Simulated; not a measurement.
# Dielectric screening across eight layers of CuCl(110)

Eight layers of CuCl(110) in a weak electric field along the normal (PBEsol in the unnamed code), with the atoms held in place. The curve is the change of the local field over that of the applied one, averaged over planes and then over 1.9 Å along z; ticks mark the 12 atomic layers.

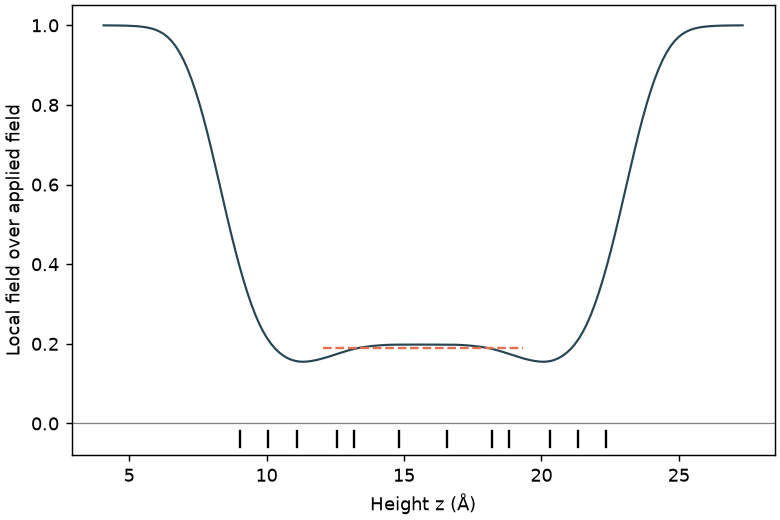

At the edges of the plot the field comes close to the applied one. In the middle it averages 0.19 of the applied field (dashed), whose inverse, about 5.3, is a rough figure for the permittivity of the interior across the layers, from the electrons alone since the atoms are held.

Values given without a source come from calculations.

Measured cost of this study's runs, whether or not they are used above (unnamed code, SCF, PBEsol, CuCl, 16 atoms, k-mesh 8×6×1, cutoff 420 eV): 2 runs, 1.7 min each, on 4 threads of Arm Neoverse V2, shared host.
